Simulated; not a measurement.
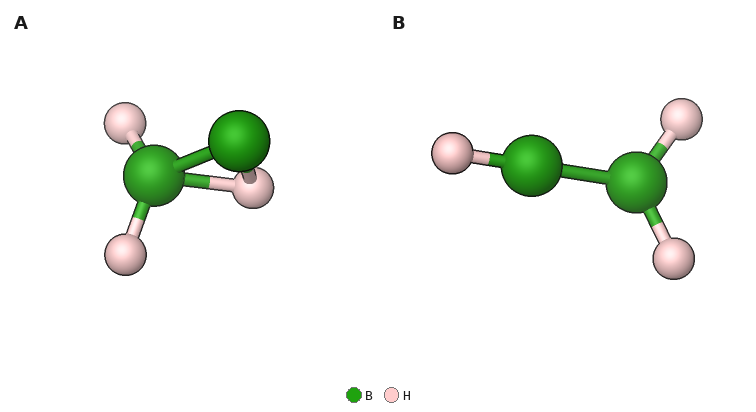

2 stationary structures of one formula. Charge 0, doublet. Geometries: PBE0-D4/def2-TZVP. Electronic energies: PBE0-D4/def2-TZVPP, without zero-point energy. No frequency run is at hand to confirm each as a minimum.

Rank them by energy, lowest first.

B is lowest (C2v); A lies 1.193 eV above it (Cs).

Of two timed runs behind this (PBE0-D4/def2-TZVPP; inputs of 5 atoms), the shorter took 0.5 s of wall time and the longer 0.51 s, on 2 threads of AMD EPYC 9R45. The hosts were shared, and the program was a development build.
